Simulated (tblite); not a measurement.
Geometry relaxation, with input and output: C4H13NO2Si2 (part 1 of 4)

The run: geometry relaxation of C4H13NO2Si2. Method and program: GFN2-xTB geometry optimisation, gas phase (tblite 0.8.0).

It belongs to a series of runs on one base structure; here: H on C replaced by CONH2.

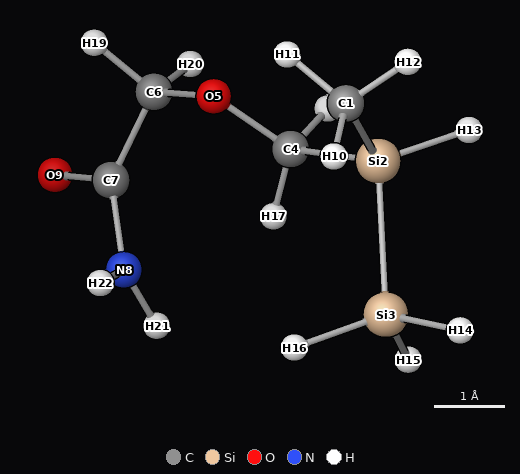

*The input geometry (ball-and-stick view, seen at a tilt; atoms are numbered from 1 in the order of the input).*

Input file:
```
{"job": {"kind": "relax", "xc": "GFN2-xTB", "basis": "xTB"}, "charge": 0, "multiplicity": 1}
C     -2.355600    -1.084000     1.077200
Si    -1.729500    -0.210300    -0.415000
Si    -1.956200     1.986000    -0.044100
C      0.082200    -0.448800    -0.753600
O      0.722500    -1.282200     0.131000
C      2.051900    -1.391800    -0.215900
C      2.868200    -0.168000    -0.135700
N      2.448600     1.118300     0.264700
O      4.105800    -0.285500    -0.449500
H     -2.676300    -0.349500     1.873200
H     -1.692000    -1.840000     1.511600
H     -3.308300    -1.619700     0.803600
H     -2.532400    -0.555800    -1.551200
H     -3.388200     2.272000     0.112600
H     -1.399300     2.668100    -1.232400
H     -1.193600     2.358200     1.165900
H      0.569300     0.499500    -0.879300
H      0.124500    -0.979200    -1.753600
H      2.550100    -2.153700     0.455400
H      2.164900    -1.740500    -1.268500
H      2.403700     1.955100    -0.359800
H      2.129300     1.271300     1.261700
```

The first line tells a small driver script what to run in tblite; the rest is the geometry in Å.

Launched with:
```bash
OMP_NUM_THREADS=1 python <driver script> task.json out
```

Log:
```
step      E/eV     max force
  0    -805.62323    5.829
  1    -806.06019    5.326
  2    -806.26356    1.201
  3    -806.33973    0.982
  4    -806.58434    0.868
  5    -806.67926    0.869
  6    -806.77853    0.753
  7    -806.85749    0.763
  8    -806.93687    0.660
  9    -807.00634    0.807
 10    -807.06664    0.575
 11    -807.11254    0.575
 12    -807.15033    0.569
 13    -807.19906    0.605
 14    -807.26505    0.618
 15    -807.31634    0.580
 16    -807.35845    0.723
 17    -807.39450    0.528
 18    -807.42062    0.446
 19    -807.44519    0.351
 20    -807.46065    0.259
 21    -807.46807    0.167
 22    -807.47362    0.186
 23    -807.47863    0.142
 24    -807.48317    0.196
 25    -807.48830    0.225
 26    -807.49395    0.216
 27    -807.49955    0.183
 28    -807.50414    0.185
 29    -807.50784    0.163
 30    -807.51109    0.121
 31    -807.51448    0.149
 32    -807.51824    0.171
 33    -807.52253    0.170
 34    -807.52726    0.142
 35    -807.53193    0.145
 36    -807.53607    0.137
 37    -807.53965    0.138
 38    -807.54275    0.134
 39    -807.54558    0.151
 40    -807.54838    0.146
 41    -807.55100    0.112
 42    -807.55318    0.103
 43    -807.55498    0.101
 44    -807.55654    0.097
 45    -807.55802    0.094
 46    -807.55953    0.086
 47    -807.56091    0.092
 48    -807.56202    0.087
 49    -807.56279    0.056
 50    -807.56329    0.048
 51    -807.56369    0.047
 52    -807.56406    0.042
 53    -807.56428    0.032
 54    -807.56448    0.028
 55    -807.56464    0.028
 56    -807.56482    0.032
 57    -807.56504    0.033
 58    -807.56533    0.039
 59    -807.56563    0.038
 60    -807.56591    0.038
 61    -807.56620    0.039
 62    -807.56656    0.042
 63    -807.56698    0.046
 64    -807.56740    0.048
 65    -807.56778    0.049
 66    -807.56820    0.045
 67    -807.56878    0.060
 68    -807.56964    0.074
 69    -807.57088    0.086
 70    -807.57266    0.128
 71    -807.57526    0.154
 72    -807.57843    0.135
 73    -807.58113    0.117
 74    -807.58304    0.105
 75    -807.58461    0.088
 76    -807.58607    0.141
 77    -807.58824    0.137
 78    -807.59167    0.130
 79    -807.59448    0.105
 80    -807.59573    0.111
 81    -807.59726    0.115
 82    -807.59978    0.100
 83    -807.60175    0.115
 84    -807.60388    0.142
 85    -807.60575    0.122
 86    -807.60778    0.109
 87    -807.60944    0.103
 88    -807.61048    0.087
 89    -807.61122    0.066
 90    -807.61189    0.054
 91    -807.61270    0.075
 92    -807.61354    0.078
 93    -807.61427    0.069
 94    -807.61501    0.070
 95    -807.61581    0.061
 96    -807.61658    0.051
 97    -807.61719    0.050
 98    -807.61766    0.052
 99    -807.61816    0.057
100    -807.61878    0.053
101    -807.61950    0.052
102    -807.62016    0.046
103    -807.62073    0.068
104    -807.62128    0.078
105    -807.62183    0.061
106    -807.62236    0.062
107    -807.62290    0.051
108    -807.62351    0.055
109    -807.62414    0.078
110    -807.62473    0.074
111    -807.62524    0.051
112    -807.62566    0.052
113    -807.62609    0.058
114    -807.62666    0.066
115    -807.62727    0.050
116    -807.62771    0.040
117    -807.62796    0.031
118    -807.62812    0.027
119    -807.62826    0.025
120    -807.62839    0.022
121    -807.62852    0.023
122    -807.62865    0.026
123    -807.62881    0.028
124    -807.62902    0.038
125    -807.62925    0.039
126    -807.62944    0.031
127    -807.62962    0.034
128    -807.62986    0.042
129    -807.63025    0.044
130    -807.63082    0.051
131    -807.63148    0.064
132    -807.63213    0.068
133    -807.63283    0.065
134    -807.63356    0.065
135    -807.63415    0.056
136    -807.63462    0.060
137    -807.63498    0.039
138    -807.63533    0.030
139    -807.63552    0.029
140    -807.63569    0.022
141    -807.63579    0.020
142    -807.63590    0.021
143    -807.63604    0.025
144    -807.63620    0.025
145    -807.63635    0.024
146    -807.63647    0.021
147    -807.63658    0.020
148    -807.63669    0.025
149    -807.63680    0.026
150    -807.63691    0.027
151    -807.63701    0.024
152    -807.63710    0.027
153    -807.63720    0.022
154    -807.63733    0.033
155    -807.63751    0.036
156    -807.63777    0.040
157    -807.63802    0.040
158    -807.63825    0.029
159    -807.63845    0.036
160    -807.63870    0.038
161    -807.63912    0.053
162    -807.63995    0.087
163    -807.64132    0.118
164    -807.64272    0.114
165    -807.63338    0.519
166    -807.64449    0.083
167    -807.64509    0.073
168    -807.64597    0.083
169    -807.64648    0.084
170    -807.64726    0.072
171    -807.64796    0.061
172    -807.64840    0.050
173    -807.64885    0.040
174    -807.64941    0.061
175    -807.64996    0.084
176    -807.65012    0.116
177    -807.65096    0.047
178    -807.65145    0.077
179    -807.65227    0.036
180    -807.65306    0.096
181    -807.65368    0.127
182    -807.65468    0.087
183    -807.65590    0.108
184    -807.65704    0.103
185    -807.65819    0.092
186    -807.65954    0.117
187    -807.66094    0.166
188    -807.66203    0.086
189    -807.66301    0.106
190    -807.66416    0.144
191    -807.66552    0.091
192    -807.66717    0.094
193    -807.66848    0.099
194    -807.66915    0.112
195    -807.67044    0.075
196    -807.67137    0.062
197    -807.67218    0.048
198    -807.67267    0.056
199    -807.67313    0.054
200    -807.67367    0.055
201    -807.67428    0.050
202    -807.67487    0.044
203    -807.67537    0.051
204    -807.67573    0.050
205    -807.67600    0.041
206    -807.67624    0.031
207    -807.67644    0.038
208    -807.67662    0.032
209    -807.67680    0.028
210    -807.67703    0.030
211    -807.67734    0.040
212    -807.67773    0.044
213    -807.67810    0.042
214    -807.67842    0.040
215    -807.67866    0.035
216    -807.67882    0.031
217    -807.67896    0.032
218    -807.67908    0.030
219    -807.67919    0.022
220    -807.67927    0.018
221    -807.67932    0.017
222    -807.67937    0.015
223    -807.67943    0.015
224    -807.67947    0.013
225    -807.67951    0.012
226    -807.67953    0.011
227    -807.67955    0.011
228    -807.67956    0.009
```

Trajectory as extended XYZ (Å, eV, eV/Å), 37 of the 229 frames kept, from step=0 to step=228:
```
22
Properties=species:S:1:pos:R:3:forces:R:3 step=0 energy=-805.62323
C    -2.3556   -1.0840    1.0772   -1.7840  -0.9000   1.5830
Si   -1.7295   -0.2103   -0.4150   -0.3510   0.3600   0.0230
Si   -1.9562    1.9860   -0.0441   -0.0560   0.9020   0.0050
C     0.0822   -0.4488   -0.7536   -0.4690  -1.0300  -2.1700
O     0.7225   -1.2822    0.1310    0.2250  -0.3630   1.2460
C     2.0519   -1.3918   -0.2159    0.4180  -1.2320   0.7520
C     2.8682   -0.1680   -0.1357    5.5170   1.7500  -0.6890
N     2.4486    1.1183    0.2647   -1.1330   0.3100   0.9150
O     4.1058   -0.2855   -0.4495   -3.9450   0.3630   0.4590
H    -2.6763   -0.3495    1.8732    0.5420  -0.8650  -0.6890
H    -1.6920   -1.8400    1.5116   -0.1600   0.3800  -0.0730
H    -3.3083   -1.6197    0.8036    0.8760   0.3780   0.3330
H    -2.5324   -0.5558   -1.5512   -0.2880  -0.4620  -0.7360
H    -3.3882    2.2720    0.1126    0.2020   0.2810   0.0520
H    -1.3993    2.6681   -1.2324   -0.1420   0.2350   0.3220
H    -1.1936    2.3582    1.1659   -0.1930   0.2240  -0.2020
H     0.5693    0.4995   -0.8793    0.3560   0.4740  -0.0730
H     0.1245   -0.9792   -1.7536    0.1570   0.5770   0.2180
H     2.5501   -2.1537    0.4554   -0.5580   0.4830  -0.5610
H     2.1649   -1.7405   -1.2685   -0.0270  -0.0430   0.2620
H     2.4037    1.9551   -0.3598    0.6510  -1.3980   0.9950
H     2.1293    1.2713    1.2617    0.1610  -0.4230  -1.9730
22
Properties=species:S:1:pos:R:3:forces:R:3 step=6 energy=-806.77853
C    -2.4296   -1.1459    1.1209    0.0450   0.0900  -0.0420
Si   -1.8152   -0.2060   -0.4150    0.3560  -0.1620  -0.3940
Si   -1.9697    2.0694   -0.0462   -0.0140  -0.3810  -0.0780
C     0.0493   -0.5091   -0.8559    0.1050   0.0540  -0.0500
O     0.7480   -1.2168    0.1682    0.0500   0.0230   0.0050
C     2.1123   -1.3641   -0.1328   -0.0470  -0.4440  -0.0840
C     3.0230   -0.1374   -0.1044   -0.6180   0.2150  -0.3730
N     2.3155    1.0142    0.2191    0.2670   0.4170   0.1290
O     4.1338   -0.1510   -0.5791   -0.2960   0.1140   0.1330
H    -2.6473   -0.4260    1.9076   -0.1720  -0.0750  -0.0070
H    -1.6956   -1.8288    1.5370   -0.0510  -0.1300  -0.1940
H    -3.3436   -1.6807    0.8674    0.1360  -0.0430   0.2470
H    -2.5560   -0.6485   -1.6402    0.1210   0.0050   0.3110
H    -3.3816    2.3829    0.1340   -0.0600   0.2860   0.0460
H    -1.4158    2.7800   -1.1950   -0.0270   0.2340   0.0290
H    -1.2224    2.4502    1.1534   -0.0260   0.1800   0.0230
H     0.5570    0.4561   -0.9166   -0.2500   0.2700  -0.3230
H     0.1911   -0.9824   -1.8547   -0.1050  -0.1040   0.5350
H     2.5183   -2.1686    0.4707    0.0310  -0.1220   0.4410
H     2.1740   -1.7253   -1.1664    0.2430  -0.0360  -0.2920
H     2.6140    1.8617   -0.2475    0.5040   0.0200   0.2580
H     2.0301    1.1955    1.1740   -0.1910  -0.4110  -0.3190
22
Properties=species:S:1:pos:R:3:forces:R:3 step=13 energy=-807.19906
C    -2.4313   -1.1709    1.1205   -0.0170  -0.0410   0.0270
Si   -1.8084   -0.2373   -0.4103    0.1270   0.2150  -0.5510
Si   -1.9913    2.0757   -0.0626   -0.0090  -0.3940  -0.0250
C     0.0713   -0.5047   -0.8661   -0.3850  -0.0750  -0.1860
O     0.7762   -1.1739    0.1738   -0.0970   0.2950  -0.1410
C     2.1289   -1.3781   -0.1337   -0.0910  -0.1220  -0.0510
C     2.9717   -0.1085   -0.1707    0.0090  -0.0480  -0.2530
N     2.3462    1.0470    0.1905    0.2070  -0.0520   0.2850
O     4.0687   -0.0857   -0.6766    0.3100  -0.1940  -0.1810
H    -2.6649   -0.4732    1.9157    0.0650   0.0710   0.1500
H    -1.6891   -1.8645    1.4858    0.1840  -0.1180   0.1110
H    -3.3374   -1.7364    0.9419   -0.0750  -0.0500  -0.1860
H    -2.5457   -0.7294   -1.6263    0.1570   0.1180   0.3440
H    -3.3525    2.5298    0.1515   -0.2960   0.0450   0.0110
H    -1.4566    2.9007   -1.1310    0.0940   0.0980  -0.2720
H    -1.2719    2.5408    1.1151    0.1650   0.0150   0.2610
H     0.4859    0.5004   -1.0582    0.1040  -0.2920   0.0590
H     0.2062   -1.0767   -1.8055   -0.1690   0.1060   0.2300
H     2.4942   -2.1303    0.5742    0.1500   0.2340   0.0430
H     2.2496   -1.7979   -1.1526   -0.1120  -0.0690   0.1710
H     2.9185    1.8533   -0.0290   -0.1150   0.1090   0.3910
H     1.8214    1.0391    1.0520   -0.2070   0.1500  -0.2370
22
Properties=species:S:1:pos:R:3:forces:R:3 step=19 energy=-807.44519
C    -2.4031   -1.1895    1.1134    0.0600   0.0380   0.0210
Si   -1.8094   -0.2095   -0.4081   -0.0390   0.1520  -0.0640
Si   -2.0131    2.0935   -0.0649   -0.0120   0.1370   0.0610
C     0.0315   -0.5072   -0.8915    0.1190  -0.0380   0.0380
O     0.7614   -1.0923    0.1781    0.1260  -0.0520  -0.0720
C     2.1059   -1.3442   -0.1564    0.0360   0.0320   0.0230
C     2.9839   -0.0918   -0.2726    0.2610  -0.1790   0.1520
N     2.4709    1.0311    0.2758    0.1830   0.2360   0.0200
O     4.0766   -0.1446   -0.7948   -0.1730   0.1390  -0.0420
H    -2.6298   -0.5068    1.9260   -0.0100  -0.0120   0.1070
H    -1.6536   -1.8866    1.4689    0.0740  -0.0470   0.0030
H    -3.3082   -1.7518    0.9038    0.0180   0.0090  -0.0420
H    -2.5335   -0.7550   -1.5702   -0.1100   0.0640  -0.0790
H    -3.3803    2.5861    0.1497    0.0300  -0.1220  -0.0210
H    -1.4757    2.9406   -1.1418   -0.0050  -0.1250  -0.0050
H    -1.2726    2.5487    1.1297   -0.0180  -0.0860  -0.0390
H     0.4925    0.4544   -1.1498    0.0020   0.0210  -0.1730
H     0.1297   -1.1490   -1.7753   -0.0910  -0.0230  -0.0360
H     2.5183   -1.9717    0.6436   -0.0410   0.1010   0.0160
H     2.2250   -1.9113   -1.1009   -0.2360   0.1580   0.1820
H     3.0325    1.8762    0.2922   -0.1410  -0.3190  -0.0150
H     1.6409    1.0001    0.8432   -0.0330  -0.0830  -0.0340
22
Properties=species:S:1:pos:R:3:forces:R:3 step=25 energy=-807.48830
C    -2.3775   -1.1802    1.1149    0.0100  -0.0050  -0.0470
Si   -1.8085   -0.1821   -0.4172   -0.0270  -0.0590   0.1720
Si   -2.0171    2.1039   -0.0586    0.0010   0.0580   0.0150
C     0.0318   -0.5010   -0.9035   -0.0040  -0.0420  -0.0400
O     0.7629   -1.0619    0.1774   -0.0070   0.1960   0.1110
C     2.1078   -1.3282   -0.1406   -0.0910  -0.0050   0.0110
C     3.0046   -0.0923   -0.2644   -0.0580  -0.0510  -0.1080
N     2.5024    1.0129    0.3209    0.0830  -0.0650  -0.0200
O     4.0710   -0.1305   -0.8336    0.0530   0.0290   0.0180
H    -2.6206   -0.5234    1.9497    0.0950  -0.0620  -0.0580
H    -1.6274   -1.8925    1.4514   -0.0030   0.0970  -0.0320
H    -3.2803   -1.7423    0.8846    0.0440   0.0140   0.0040
H    -2.5596   -0.7218   -1.5681   -0.0450   0.0660  -0.0430
H    -3.3937    2.5626    0.1460    0.0160  -0.0440   0.0000
H    -1.4761    2.9162   -1.1559   -0.0020  -0.0240   0.0070
H    -1.2696    2.5303    1.1369   -0.0170   0.0000  -0.0150
H     0.4961    0.4421   -1.2257    0.0140  -0.0370  -0.0400
H     0.0889   -1.1770   -1.7628    0.0100  -0.0960  -0.0770
H     2.5155   -1.9287    0.6805   -0.0750  -0.0410  -0.0390
H     2.1725   -1.9082   -1.0729    0.0960   0.0130   0.0450
H     3.0524    1.8530    0.3559   -0.0090   0.0410  -0.0150
H     1.6139    0.9685    0.7836   -0.0860   0.0150   0.1490
22
Properties=species:S:1:pos:R:3:forces:R:3 step=32 energy=-807.51824
C    -2.3502   -1.1808    1.1031    0.0590   0.0000  -0.0200
Si   -1.8026   -0.1634   -0.4201   -0.0310  -0.0670   0.1060
Si   -2.0125    2.1078   -0.0490    0.0100   0.0030   0.0010
C     0.0245   -0.5088   -0.9338   -0.0360   0.0160  -0.0490
O     0.7619   -0.9690    0.1880   -0.0890  -0.1400  -0.0400
C     2.0915   -1.3104   -0.1238   -0.0380  -0.0320   0.0250
C     3.0047   -0.0919   -0.2572    0.0200  -0.0090   0.0160
N     2.5149    0.9983    0.3633   -0.0560  -0.0470   0.0160
O     4.0607   -0.1189   -0.8464    0.0260  -0.0140  -0.0100
H    -2.5730   -0.5415    1.9561    0.0140  -0.0050  -0.0830
H    -1.5794   -1.8774    1.4215   -0.0270  -0.0230  -0.0540
H    -3.2530   -1.7455    0.8781    0.0930   0.0010   0.0480
H    -2.5966   -0.6338   -1.5703   -0.0180  -0.0140  -0.0600
H    -3.4027    2.5186    0.1461    0.0010   0.0370   0.0070
H    -1.4728    2.8873   -1.1662   -0.0060   0.0700   0.0110
H    -1.2717    2.5299    1.1457    0.0030   0.0690   0.0260
H     0.4851    0.4102   -1.3245   -0.0140  -0.0290  -0.0750
H     0.0767   -1.2482   -1.7439    0.0110  -0.0430   0.0600
H     2.4594   -1.9331    0.6984    0.0120   0.0530   0.0360
H     2.1563   -1.9020   -1.0470   -0.0470   0.0160  -0.0050
H     3.0484    1.8482    0.3537   -0.0260   0.1050   0.0430
H     1.6200    0.9437    0.8266    0.1390   0.0540   0.0000
```

Timing: the GFN2-xTB geometry optimisation behind this (22 atoms in its input) needed 4 s of wall time on one thread of Arm Neoverse N1, with a peak memory of 0.18 GiB. The host was shared with other jobs, which can slow a run.
